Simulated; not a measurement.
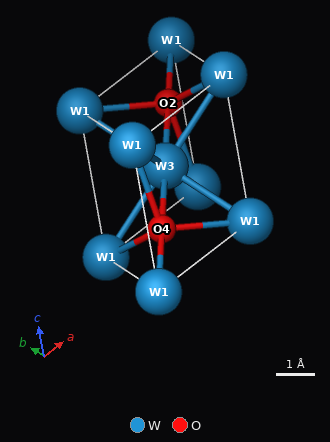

Fig. 1: The structure (ball-and-stick view of the reduced cell, seen slightly off an axis; atoms are numbered from 1 in the order of the input). An atom can appear more than once, as a periodic image.

# Run report: WO, single-point calculation

System: WO (4 atoms in the cell).
Method: DFT PBE+U, scalar-relativistic, plane waves, PAW, Ueff = 6.2 eV on W d, spin-polarised.

The structure was built on a prototype by a generator; it need not be a known phase. It belongs to a series of runs on one base structure; here: antiferromagnetic, doubled cell, propagation vector (1/2, 1/2, 1/2). Figures and captions count atoms from 1; the log counts them from 0 in places.

## Input
```yaml
crystal:
  lattice:
    - [2.927898793, 0.0, 2.927898793]
    - [0.0, 2.927898793, 2.927898793]
    - [0.0, 0.0, 5.8557975861]
  atoms:
    - { symbol: W, position: [0.0, 0.0, 0.0], spin: 1.0 }
    - { symbol: O, position: [0.5, 0.5, 0.75] }
    - { symbol: W, position: [0.0, 0.0, 0.5], spin: -1.0 }
    - { symbol: O, position: [0.5, 0.5, 0.25] }
basis:
  ecutwfc: 420
kpoints:
  mp_grid: { grid: [14, 14, 7] }
hamiltonian:
  xc: pbe
  hubbard: { sites: [{ species: W, l: d, u_eff: 6.2 }] }
scf:
  occupations: { method: gaussian, width: 0.1 }
output:
  forces: true
  stress: true
  eigenvalues: true
  populations: true
magnetization:
  spin_polarized: true
```

Launch command:
```bash
dft run input.yaml --threads 1 --pin off --max-ram 2560MiB --backend cpu --events-out ev --progress --plain --runs-dir out
```

## Output
```
W: projections on atomic orbitals take those of the free atom [Kr 4d10 4f14] 5s2 5p6 5d4 6s2, of charge +0.00 (hamiltonian.pseudopotentials.projection_atoms); the dataset's partial waves leave at most 6.5e-5 of an orbital's norm unspanned inside its sphere
O: projections on atomic orbitals take those of the free atom [He] 2s2 2p4, of charge +0.00 (hamiltonian.pseudopotentials.projection_atoms); the dataset's partial waves leave at most 1.9e-8 of an orbital's norm unspanned inside its sphere
Engine: dft, x86_64-unknown-linux-gnu
Pseudopotentials: kind: paw
Pseudopotential: W, paw, valence charge 14, recommended cutoff 420 eV (normal), W.paw
Pseudopotential: O, paw, valence charge 6, recommended cutoff 420 eV (normal), O.paw
Functional definition: PBE
  parameter kappa = 0.804
  parameter beta = 0.06672455060314922
  exchange = pbe_x(kappa = kappa, mu = beta*pi^2/3)
  correlation = pbe_c(beta = beta)
Crystal: 4 atoms, lattice volume = 50.199 Å³
Basis set: ecut = 420 eV, 941 PW (Γ), exchange–correlation on 60×60×80 points (8 copies of the dense FFT grid, shifted against one another)
Bands: 26, of which v1, the nominal top of the filled ones, is band 20 counted from 1 (19 counted from 0)
Symmetry: 48 space group operations
Space group: Fm-3m (ITA 225), of the structure as read, at distance tolerance 3.7e-5 Å
Magnetic group: BNS 225.121 (UNI 1623), of the structure as read, at distance tolerance 3.7e-5 Å
k-points: 60 of 1372
Non-local potential: W, projectors of the file, l = 0: 3, l = 1: 2, l = 2: 2, l = 3: 1
Non-local potential: O, projectors of the file, l = 0: 2, l = 1: 2, l = 2: 1
PAW form: soft (Blöchl's): semilocal exchange-correlation on the pseudo side does not see the compensation charge
PAW one-centre angular grid: W, 590 points (default); XC on 64 Gauss nodes
PAW one-centre angular grid: O, 110 points (default); XC on 64 Gauss nodes
Initial density: superposition of atomic densities (chi_scale 0.1, normalization cell, long waves kept (reshape's long-wave potential 0.00 eV rms))
Starting moments: Σ|m| = 2 μB on 2 of 4 sites
Starting magnetic order: antiferromagnet; a translation exchanges its spin sublattices: spin-degenerate at every k-point
Initial wavefunctions: pseudopotential atomic-orbital guess
Functional: x = pbe(κ = 0.804, μ = 0.2195149727645171), c = pbe(β = 0.06672455060314922)
iter 1 solved again at ethr=2.14e-3 eV; its pass at ethr=3.10e-3 eV (dr2=8.56e-1 eV) is discarded
SCF iter   1: F=—  HF=-21882.559017 eV  |F-HF|=—  |Δ(HF+E_count)|=         —  Δρ=3.50e-2 (↑3.50e-2 ↓3.50e-2)  dr2=8.60e-1  dr2_m=2.47e-1  M=0.000 μB ∫|m|=2.914 μB  β_m=1.00  ethr=2.14e-3  ⟨swp⟩=1.0  Hψ=7877  notcnv=0
preconditioner: auto → Kerker (q_TF=auto, 2.627 Å⁻¹)  [metal: Δε(μ)=0.005 eV  Ē_g=8.363 eV  σ=0.100 eV  W_gap=0.03  n_scr=14 (ndim 8)  ℏωp=25.7 eV  f_vac=0.000  D(μ)=4.40/eV (n_scr^D=58)]
spin=Collinear: Kerker preconditioning applied to the charge; magnetization (m = ρ↑ − ρ↓) channel mixes plain (no charge-response kernel on spin).
SCF iter   2: F=—  HF=-21883.488970 eV  |F-HF|=—  |Δ(HF+E_count)|=   9.30e-1  Δρ=1.98e-2 (↑1.98e-2 ↓1.98e-2)  dr2=1.48e-1  dr2_m=1.04e-1  M=0.000 μB ∫|m|=3.824 μB  β_m=1.00  ethr=2.14e-3  ⟨swp⟩=2.2  Hψ=2760  notcnv=0  defer=4
SCF iter   3: F=—  HF=-21884.161325 eV  |F-HF|=—  |Δ(HF+E_count)|=   6.72e-1  Δρ=1.49e-2 (↑1.49e-2 ↓1.49e-2)  dr2=4.90e-2  dr2_m=8.32e-2  M=0.000 μB ∫|m|=4.608 μB  β_m=1.00  ethr=3.71e-4  ⟨swp⟩=2.8  Hψ=3057  notcnv=0  defer=32
SCF iter   4: F=—  HF=-21884.767575 eV  |F-HF|=—  |Δ(HF+E_count)|=   6.06e-1  Δρ=1.27e-2 (↑1.27e-2 ↓1.27e-2)  dr2=3.16e-2  dr2_m=6.55e-2  M=0.000 μB ∫|m|=5.312 μB  β_m=1.00  ethr=1.22e-4  ⟨swp⟩=2.2  Hψ=3079  notcnv=0  defer=48
SCF iter   5: F=—  HF=-21885.308995 eV  |F-HF|=—  |Δ(HF+E_count)|=   5.41e-1  Δρ=6.90e-3 (↑6.90e-3 ↓6.90e-3)  dr2=5.58e-3  dr2_m=1.93e-2  M=0.000 μB ∫|m|=5.717 μB  β_m=1.00  ethr=7.90e-5  ⟨swp⟩=2.2  Hψ=3426  notcnv=0  defer=55
SCF iter   6: F=—  HF=-21885.719855 eV  |F-HF|=—  |Δ(HF+E_count)|=   4.11e-1  Δρ=5.55e-3 (↑5.55e-3 ↓5.55e-3)  dr2=1.22e-2  dr2_m=1.12e-2  M=0.000 μB ∫|m|=6.008 μB  β_m=0.30  ethr=1.40e-5  ⟨swp⟩=2.6  Hψ=3020  notcnv=0  defer=54
Mixer restart at iter 6: flushing history
spin-set hold released at iteration 6 (site moments contracting): the magnetisation degrees of freedom join the quasi-Newton model from the next iteration; the mixer history was flushed
SCF iter   7: F=—  HF=-21885.993039 eV  |F-HF|=—  |Δ(HF+E_count)|=   2.73e-1  Δρ=6.56e-3 (↑6.56e-3 ↓6.56e-3)  dr2=1.53e-2  dr2_m=1.63e-2  M=0.000 μB ∫|m|=6.159 μB  β_m=0.51  ethr=1.40e-5  ⟨swp⟩=1.4  Hψ=2076  notcnv=0  defer=59
SCF iter   8: F=—  HF=-21886.459316 eV  |F-HF|=—  |Δ(HF+E_count)|=   4.66e-1  Δρ=3.56e-3 (↑3.56e-3 ↓3.56e-3)  dr2=8.57e-3  dr2_m=3.88e-3  M=0.000 μB ∫|m|=6.588 μB  β_m=0.72  ethr=1.40e-5  ⟨swp⟩=3.3  Hψ=3755  notcnv=0  defer=71
SCF iter   9: F=—  HF=-21886.472371 eV  |F-HF|=—  |Δ(HF+E_count)|=   1.31e-2  Δρ=7.25e-4 (↑7.25e-4 ↓7.25e-4)  dr2=6.95e-4  dr2_m=5.97e-5  M=0.000 μB ∫|m|=6.658 μB  β_m=0.86  ethr=1.40e-5  ⟨swp⟩=2.0  Hψ=3115  notcnv=0  defer=70
SCF iter  10: F=—  HF=-21886.472715 eV  |F-HF|=—  |Δ(HF+E_count)|=   3.44e-4  Δρ=2.78e-4 (↑2.78e-4 ↓2.78e-4)  dr2=9.13e-5  dr2_m=8.30e-6  M=0.000 μB ∫|m|=6.668 μB  β_m=0.91  ethr=1.74e-6  ⟨swp⟩=2.0  Hψ=2573  notcnv=0  defer=70
SCF iter  11: F=—  HF=-21886.472728 eV  |F-HF|=—  |Δ(HF+E_count)|=   1.28e-5  Δρ=1.59e-4 (↑1.59e-4 ↓1.59e-4)  dr2=3.73e-5  dr2_m=5.92e-8  M=0.000 μB ∫|m|=6.668 μB  β_m=0.77  ethr=2.28e-7  ⟨swp⟩=2.0  Hψ=2219  notcnv=0  defer=70
SCF iter  12: F=—  HF=-21886.472723 eV  |F-HF|=—  |Δ(HF+E_count)|=   4.99e-6  Δρ=5.16e-5 (↑5.16e-5 ↓5.16e-5)  dr2=3.90e-6  dr2_m=4.39e-9  M=0.000 μB ∫|m|=6.668 μB  β_m=0.89  ethr=9.31e-8  ⟨swp⟩=2.1  Hψ=1815  notcnv=0  defer=70
iter 13 met the thresholds in force, and the SCF goes on: an eigenvalue changes by 0.72 meV, over its tolerance of 0.50 meV (output.eigenvalues, Limitations)
SCF iter  13: F=-21886.472722 eV  HF=-21886.472722 eV  |F-HF|=5.00e-8  |Δ(HF+E_count)|=   2.67e-7  Δρ=7.68e-6 (↑7.68e-6 ↓7.68e-6)  dr2=8.38e-8  dr2_m=6.15e-10  M=0.000 μB ∫|m|=6.668 μB  β_m=0.94  ethr=2.50e-10  ⟨swp⟩=8.6  Hψ=7097  notcnv=0
SCF iter  14: F=-21886.472722 eV  HF=-21886.472722 eV  |F-HF|=1.93e-9  |Δ(HF+E_count)|=   2.79e-9  Δρ=1.24e-6 (↑1.24e-6 ↓1.24e-6)  dr2=2.56e-9  dr2_m=1.75e-12  M=0.000 μB ∫|m|=6.668 μB  ethr=2.09e-10  ⟨swp⟩=2.1  Hψ=4557  notcnv=0
SCF 1 converged in 14 iterations: F = -21886.472722 eV  dr2 = 2.56e-9
  greatest PAW one-centre occupation: 1.000 electrons in one spin orbital (limit 2), on the W atom at site 2 (counted from 0), in its partial waves of l = 0
Symmetry: 16 space group operations
k-points: 144 of 1372
Initial density: read from a saved state, or passed on in memory by an earlier SCF of this step, an earlier step, the calling program or the single point that the run made first
Starting moments: Σ|m| = 2 μB on 2 of 4 sites; this step starts from the density that it was given
Initial wavefunctions: those read from a saved state, or passed on in memory by an earlier step or the calling program
the translation (0, 0, 0.5) carries every atom to within crystal.symmetry.tolerance of an atom of its element with the starting moment reversed, but both spin channels are solved: the run starts from a saved state that isn't shown to keep it, or this solve from the single point that its walk made first
iter 1 solved again at ethr=6.45e-12 eV; its pass at ethr=2.50e-6 eV (dr2=2.58e-9 eV) is discarded
SCF iter   1: F=—  HF=-21886.472722 eV  |F-HF|=—  |Δ(HF+E_count)|=         —  Δρ=1.25e-6 (↑1.25e-6 ↓1.25e-6)  dr2=2.58e-9  dr2_m=1.73e-12  M=0.000 μB ∫|m|=6.668 μB  ethr=6.45e-12  ⟨swp⟩=1.0  Hψ=38022  notcnv=0
preconditioner: auto → Kerker (q_TF=auto, 2.627 Å⁻¹)  [metal: Δε(μ)=0.045 eV  Ē_g=10.225 eV  σ=0.100 eV  W_gap=0.24  n_scr=14 (ndim 8)  ℏωp=25.7 eV  f_vac=0.000  D(μ)=3.19/eV (n_scr^D=26)]
spin=Collinear: Kerker preconditioning applied to the charge; magnetization (m = ρ↑ − ρ↓) channel mixes plain (no charge-response kernel on spin).
SCF iter   2: F=—  HF=-21887.207299 eV  |F-HF|=—  |Δ(HF+E_count)|=   7.35e-1  Δρ=7.65e-3 (↑7.65e-3 ↓7.65e-3)  dr2=8.05e-2  dr2_m=1.93e-3  M=-0.000 μB ∫|m|=6.340 μB  ethr=1.42e-5  ⟨swp⟩=1.0  Hψ=44472  notcnv=0
SCF iter   3: F=—  HF=-21887.194560 eV  |F-HF|=—  |Δ(HF+E_count)|=   1.27e-2  Δρ=6.49e-4 (↑6.49e-4 ↓6.49e-4)  dr2=2.49e-4  dr2_m=7.32e-5  M=0.000 μB ∫|m|=6.312 μB  ethr=3.80e-6  ⟨swp⟩=1.0  Hψ=23338  notcnv=0
SCF iter   4: F=—  HF=-21887.194724 eV  |F-HF|=—  |Δ(HF+E_count)|=   1.64e-4  Δρ=5.63e-5 (↑5.63e-5 ↓5.63e-5)  dr2=2.68e-6  dr2_m=2.88e-7  M=-0.000 μB ∫|m|=6.307 μB  ethr=9.22e-7  ⟨swp⟩=1.0  Hψ=19030  notcnv=0
SCF iter   5: F=—  HF=-21887.194724 eV  |F-HF|=—  |Δ(HF+E_count)|=   1.86e-7  Δρ=1.60e-5 (↑1.60e-5 ↓1.60e-5)  dr2=3.52e-7  dr2_m=4.10e-9  M=0.000 μB ∫|m|=6.307 μB  ethr=8.14e-9  ⟨swp⟩=1.0  Hψ=19584  notcnv=0
SCF iter   6: F=-21887.194724 eV  HF=-21887.194724 eV  |F-HF|=6.01e-9  |Δ(HF+E_count)|=   7.20e-8  Δρ=2.32e-6 (↑2.32e-6 ↓2.32e-6)  dr2=7.14e-9  dr2_m=2.06e-10  M=-0.000 μB ∫|m|=6.307 μB  ethr=2.50e-10  ⟨swp⟩=1.0  Hψ=17696  notcnv=0
SCF iter   7: F=-21887.194724 eV  HF=-21887.194724 eV  |F-HF|=5.94e-9  |Δ(HF+E_count)|=  1.09e-10  Δρ=2.32e-6 (↑2.32e-6 ↓2.32e-6)  dr2=7.07e-9  dr2_m=2.19e-10  M=-0.000 μB ∫|m|=6.307 μB  ethr=1.78e-11  ⟨swp⟩=1.0  Hψ=23928  notcnv=0
SCF 2 converged in 7 iterations: F = -21887.194724 eV  dr2 = 7.07e-9
  greatest PAW one-centre occupation: 1.000 electrons in one spin orbital (limit 2), on the W atom at site 0 (counted from 0), in its partial waves of l = 0
the translation (0, 0, 0.5) carries every atom to within crystal.symmetry.tolerance of an atom of its element with the starting moment reversed, but both spin channels are solved: the run starts from a saved state that isn't shown to keep it, or this solve from the single point that its walk made first
iter 1 solved again at ethr=1.77e-11 eV; its pass at ethr=3.10e-3 eV (dr2=7.09e-9 eV) is discarded
SCF iter   1: F=—  HF=-21887.194724 eV  |F-HF|=—  |Δ(HF+E_count)|=         —  Δρ=2.32e-6 (↑2.32e-6 ↓2.32e-6)  dr2=7.09e-9  dr2_m=2.18e-10  M=-0.000 μB ∫|m|=6.307 μB  β_m=0.30  ethr=1.77e-11  ⟨swp⟩=1.0  Hψ=29172  notcnv=0
preconditioner: auto → Kerker (q_TF=auto, 2.627 Å⁻¹)  [metal: Δε(μ)=0.027 eV  Ē_g=10.283 eV  σ=0.100 eV  W_gap=0.15  n_scr=14 (ndim 8)  ℏωp=25.7 eV  f_vac=0.000  D(μ)=0.73/eV (n_scr^D=0)]
spin=Collinear: Kerker preconditioning applied to the charge; magnetization (m = ρ↑ − ρ↓) channel mixes plain (no charge-response kernel on spin).
SCF iter   2: F=-21887.194724 eV  HF=-21887.194724 eV  |F-HF|=6.11e-10  |Δ(HF+E_count)|=   1.26e-9  Δρ=1.02e-6 (↑1.02e-6 ↓1.02e-6)  dr2=9.86e-10  dr2_m=1.20e-10  M=-0.000 μB ∫|m|=6.307 μB  ethr=1.77e-11  ⟨swp⟩=4.8  Hψ=17648  notcnv=0
SCF 3 converged in 2 iterations: F = -21887.194724 eV  dr2 = 9.86e-10
Symmetry: 4 space group operations
k-points: 372 of 1372
the translation (0, 0, 0.5) carries every atom to within crystal.symmetry.tolerance of an atom of its element with the starting moment reversed, but both spin channels are solved: the run starts from a saved state that isn't shown to keep it, or this solve from the single point that its walk made first
iter 1 solved again at ethr=2.44e-12 eV; its pass at ethr=2.50e-6 eV (dr2=9.75e-10 eV) is discarded
SCF iter   1: F=—  HF=-21887.194724 eV  |F-HF|=—  |Δ(HF+E_count)|=         —  Δρ=1.01e-6 (↑1.01e-6 ↓1.01e-6)  dr2=9.71e-10  dr2_m=1.21e-10  M=-0.000 μB ∫|m|=6.307 μB  ethr=2.44e-12  ⟨swp⟩=1.0  Hψ=97954  notcnv=0
spin=Collinear: Kerker preconditioning applied to the charge; magnetization (m = ρ↑ − ρ↓) channel mixes plain (no charge-response kernel on spin).
SCF iter   2: F=-21887.194724 eV  HF=-21887.194724 eV  |F-HF|=6.89e-9  |Δ(HF+E_count)|=   1.72e-9  Δρ=2.00e-6 (↑2.00e-6 ↓2.00e-6)  dr2=7.57e-9  dr2_m=9.67e-12  M=-0.000 μB ∫|m|=6.307 μB  ethr=2.43e-12  ⟨swp⟩=1.0  Hψ=80418  notcnv=0
SCF 4 converged in 2 iterations: F = -21887.194724 eV  dr2 = 7.57e-9
the translation (0, 0, 0.5) carries every atom to within crystal.symmetry.tolerance of an atom of its element with the starting moment reversed, but both spin channels are solved: the run starts from a saved state that isn't shown to keep it, or this solve from the single point that its walk made first
iter 1 solved again at ethr=2.44e-12 eV; its pass at ethr=2.50e-6 eV (dr2=9.75e-10 eV) is discarded
SCF iter   1: F=—  HF=-21887.194724 eV  |F-HF|=—  |Δ(HF+E_count)|=         —  Δρ=1.01e-6 (↑1.01e-6 ↓1.01e-6)  dr2=9.71e-10  dr2_m=1.21e-10  M=-0.000 μB ∫|m|=6.307 μB  ethr=2.44e-12  ⟨swp⟩=1.0  Hψ=37648  notcnv=0
spin=Collinear: Kerker preconditioning applied to the charge; magnetization (m = ρ↑ − ρ↓) channel mixes plain (no charge-response kernel on spin).
SCF iter   2: F=—  HF=-21885.935181 eV  |F-HF|=—  |Δ(HF+E_count)|=    1.26e0  Δρ=2.65e-2 (↑2.65e-2 ↓2.65e-2)  dr2=1.35e0  dr2_m=3.35e-2  M=-0.000 μB ∫|m|=5.056 μB  ethr=2.50e-6  ⟨swp⟩=1.0  Hψ=53090  notcnv=0
SCF iter   3: F=—  HF=-21886.512522 eV  |F-HF|=—  |Δ(HF+E_count)|=   5.77e-1  Δρ=2.50e-3 (↑2.50e-3 ↓2.50e-3)  dr2=7.55e-3  dr2_m=1.01e-3  M=-0.000 μB ∫|m|=6.544 μB  ethr=4.81e-5  ⟨swp⟩=1.0  Hψ=28130  notcnv=0
SCF converged after 2 iterations
Magnetization: -0.0000 μB (20.0000 up, 20.0000 down)
Absolute magnetization: 6.3081 μB (∫|ρ↑−ρ↓|, with the PAW one-centre terms)
Spin contamination: 3.3908 ħ² per cell (⟨S²⟩ above its minimum at these occupations)
Per-site moments (μB) at R_I (Å): [(2.417702922887139, 1.0459493279656695), (-6.951071866156825e-11, 1.0459493279656695), (-2.4177029229261287, 1.0459493279656695), (-6.951074777522841e-11, 1.0459493279656695)]
Free energy (F): -21887.194724 eV
Harris-Foulkes:  -21887.194724 eV  (|F-HF|=6.11e-10)
Internal energy: -21887.191085 eV  (E = F + TS)
E sigma→0 (E₀):  -21887.192904 eV
Entropy (-TS):   -0.003639 eV (-0.910 meV/atom)
Fermi energy:    17.186172 eV
--- Per-component energies (eV) ---
  E_band       = -237.342338
  E_kinetic    = 1255.447560
  E_local      = -1869.707949  (includes V_loc(G=0)·N_el)
  E_nonlocal   = 107.093511
  E_hartree    = 637.460364
  E_xc         = -678.958622
  E_vxc        = -662.624331  (∫ρ·V_xc dr)
  E_hubbard    = 5.339174  (on-site DFT+U / exact-exchange correction)
  E_vhub       = -17.167624  (the Hubbard potential's part of the band-sum identity)
  E_paw        = -17443.937801  (= ΣΔE_a)
  E_vpaw       = -325.309102  (= ΣTr[D̂ρ^β])
  E_aug_tail   = 0.004541  (compensation charges beyond the density's cutoff)
  E_ewald      = -3899.931862
  E_smearing   = -0.003639  (= −TS)
  E_closure    = 0.000000  (closes the sum)
  Σ components = -21887.194724   (vs F -21887.194724, Δ=0.00e0)
--- Forces (eV/Å), atoms counted from 1 ---
  atom   1  W     -0.00000000    -0.00000000    -0.00000000
  atom   2  O     -0.00000000     0.00000000    -0.00000000
  atom   3  W     -0.00000000     0.00000000     0.00000000
  atom   4  O      0.00000000    -0.00000000     0.00000000
  max |Σ_I F_I| component: 2.58e-26 eV/Å
--- Stress (GPa, compression-positive) ---
        0.473610      -0.000000       0.000000
       -0.000000      22.825767      -0.000000
        0.000000      -0.000000      22.825767
  P = ⅓ Tr σ = 15.3750 GPa (153.750 kbar)
--- Band table (eV; the first three rows and the last of 288) ---
  k-point 0 ↑: bands = ["-57.6974", "-56.3206", "-22.4017", "-22.4017", "-21.9342", "-20.6478", "-20.6478", "-19.7344", "-2.5940", "-0.9908", "9.2129", "9.2129", "10.4797", "11.6903", "12.2476", "13.5666", "13.7368", "13.7368", "14.8169", "17.3808", "17.3808", "20.5103", "22.1419", "22.6512", "23.1869", "23.1869"]
  k-point 1 ↑: bands = ["-57.6972", "-56.3207", "-22.3999", "-22.3961", "-21.9315", "-20.6571", "-20.6571", "-19.7432", "-2.4707", "-1.0810", "9.3732", "9.5491", "10.6802", "11.6201", "12.0563", "12.6216", "13.8098", "13.8121", "15.9710", "17.1714", "17.2435", "20.1812", "21.3481", "21.7371", "22.1217", "22.6267"]
  k-point 2 ↑: bands = ["-57.6970", "-56.3202", "-22.3957", "-22.3835", "-21.9249", "-20.6780", "-20.6778", "-19.7632", "-2.1712", "-1.2828", "9.7410", "10.2296", "11.1836", "11.5734", "11.6385", "11.9811", "13.6956", "13.9519", "15.8826", "17.0371", "17.9051", "19.5801", "20.2521", "20.8031", "21.6920", "21.9099"]
  k-point 143 ↓: bands = ["-57.6622", "-56.3601", "-22.4210", "-22.4210", "-21.9809", "-20.6436", "-20.6436", "-19.7365", "-1.6326", "-1.3029", "8.1145", "11.5225", "11.5225", "11.8488", "11.8488", "12.2700", "13.3226", "14.0324", "16.0242", "16.0242", "17.3415", "19.3224", "21.9946", "22.0016", "22.5397", "22.5397"]
Occupation matrices written to [file]
--- Löwdin populations: 4 sites ---
  site symbol       q [e]    m [muB]
     0      W     13.0476     3.4194
     1      O      6.8436    -0.0000
     2      W     13.0476    -3.4194
     3      O      6.8436    -0.0000
  spilling = 0.005441 (of n_electrons = 40.000000)
```

## File populations.tsv
```
# site	symbol	l	j	q_up	q_dn
# orbitals = lowdin
# n_electrons = 40.000000
# spilling = 0.005441
# projection_atom_W: [Kr 4d10 4f14] 5s2 5p6 5d4 6s2
# projection_atom_O: [He] 2s2 2p4
0	W	0_5S	-	0.989699	0.991613
0	W	0_6S	-	0.319570	0.265923
0	W	1_5P	-	2.990611	2.996061
0	W	2_5D	-	3.933613	0.560474
1	O	0_2S	-	0.943538	0.943538
1	O	1_2P	-	2.478269	2.478269
2	W	0_5S	-	0.991613	0.989699
2	W	0_6S	-	0.265923	0.319570
2	W	1_5P	-	2.996061	2.990611
2	W	2_5D	-	0.560474	3.933613
3	O	0_2S	-	0.943538	0.943538
3	O	1_2P	-	2.478269	2.478269
```

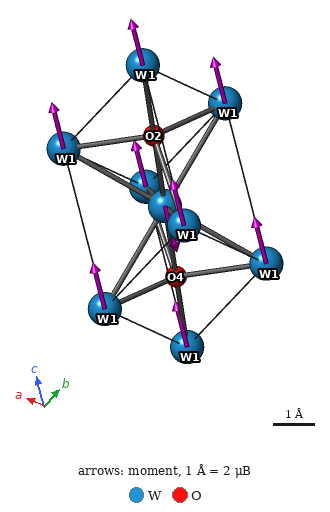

Fig. 2: Magnetic moments of the sites as pink arrows (ball-and-stick view of the reduced cell, seen at an oblique angle; atoms are numbered from 1 in the order of the input); small moments hardly show. The run is collinear, so the axis drawn is arbitrary. Site moments: W3 (−2.42 μB); W1 (2.42 μB). They are counted near the atoms and needn't add up to the moment of the cell.

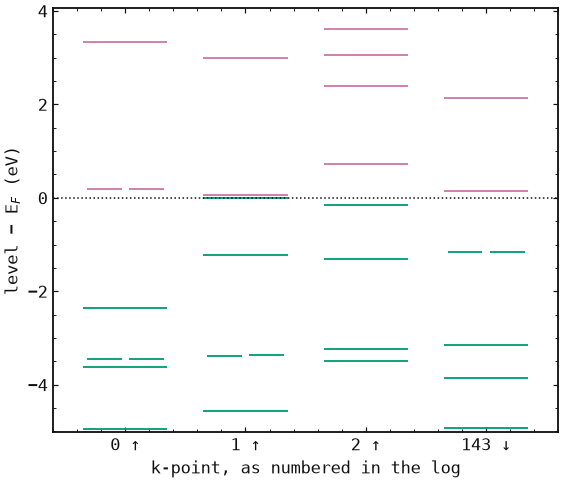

Fig. 3: Kohn–Sham levels near the Fermi level (dotted) at the few k-points that the log prints; levels within 0.02 eV of each other stand side by side. The system is metallic on the full mesh.

## Results in brief

| quantity | value |
| --- | --- |
| outcome | converged |
| space group (tolerance 0.01 Å) | Pm-3m (221) |
| electrons treated | 40 |
| free energy | −21887.1947 eV |
| Fermi energy | 17.186 eV |
| gap on the k-point mesh | none (metallic) |
| net moment of the cell | 0.00 μB |
| integrated absolute moment | 6.31 μB |
| pressure | 15.38 GPa |
| largest force (length of the vector) | under 0.001 eV/Å |
| hardware | 1 thread of Intel Xeon (Granite Rapids), 32 GiB of memory available, shared host |
| wall time | 1.9 min |
| peak memory | 1.3 GiB |

## Remarks

The electronic state found may not be the lowest one. Notes on the run: the search outside the symmetry group is no proof of a minimum. Spin–orbit coupling is left out, which matters for W.
